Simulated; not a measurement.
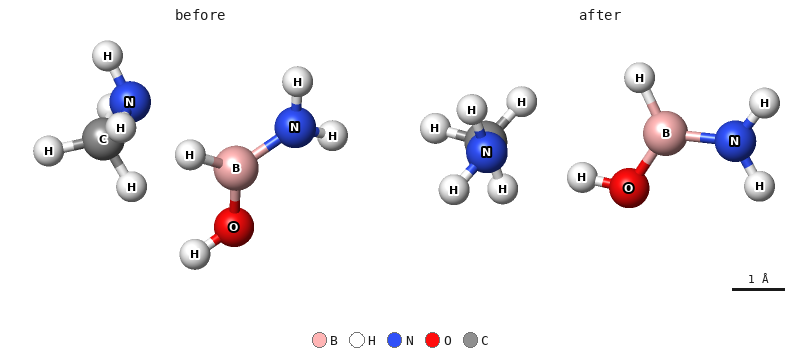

The structure of CH9BN2O before (left) and after (right) a relaxation, at one scale.

The picture is a ball-and-stick view, seen at a tilt.

The run was meant to prepare an end point of a later path (reaction) calculation, from a guessed geometry; whether the relaxed structure still is that end point isn't judged here.

The calculation used an electronic-structure code, RHF/6-31G*. Set-up: no spin polarisation; force threshold 0.03 eV/Å; at most 50 steps.

### Summarise the run.

The relaxation stopped without meeting its thresholds, so the last structure isn't shown to be converged. It used up its limit of 50 steps. The largest move after the best rigid fit is that of an H atom, 1.90 Å. Largest moves by element: H 1.90 Å, N 1.29 Å, B 0.89 Å, O 0.81 Å, C 0.40 Å. Near-neighbour distances that change, for instance: H–N 1.024 → 1.003 Å, B–O 1.370 → 1.353 Å, H–O 0.943 → 0.957 Å, B–H 1.192 → 1.201 Å. After 46 accepted moves (49 points after the start) the energy has fallen by 51.8 kJ/mol. The largest force component goes from 1.2 to 0.066 eV/Å. The line search rejected the trial steps at points 10, 23, 43 of the run, counted from 0. The forces were under the threshold at step 7 (counted from 0), but the run went on from there. The run took 2.3 min on 1 thread of AMD EPYC 7R43 64-Core Processor (Zen 3), with other jobs on the host, peak memory 0.18 GiB.

Limits of the set-up: Hartree-Fock leaves out electron correlation.
